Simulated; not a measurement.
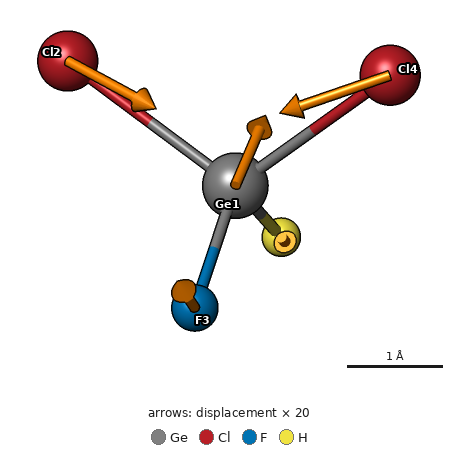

This is a relaxation of GeHCl2F. The starting structure is drawn; orange arrows show the displacements, magnified 20 times. The two geometries are superimposed by the best rigid fit.

The picture is a ball-and-stick view, seen at a tilt.

The run prepares the start of a later molecular dynamics calculation, from a guessed geometry.

Theory: RKS PBE-D4/def2-SVP. (no spin polarisation; force threshold 0.02 eV/Å; at most 40 steps)

### What did the optimiser do to the structure, and how much energy did it gain?

Over 3 geometry steps the energy falls by 14.1 kJ/mol. Largest force component: 2.6 eV/Å at the start, 0.0082 eV/Å at the end. The largest moves after the best rigid fit, 0.063 Å, are those of Cl atoms. By element the largest moves are Cl 0.063 Å, Ge 0.057 Å, F 0.032 Å, H 0.017 Å. Some distances before and after: Cl–Ge 2.218 → 2.149 Å, F–Ge 1.680 → 1.744 Å, Ge–H 1.549 → 1.539 Å. Among the angles between lasting bonds that change: Cl–Ge–H 109.5° → 112.0°, Cl–Ge–F 109.4° → 107.1°. The run took 13 s on 1 thread of AMD EPYC 7R43 64-Core Processor (Zen 3), on a shared host, peak memory 0.14 GiB.
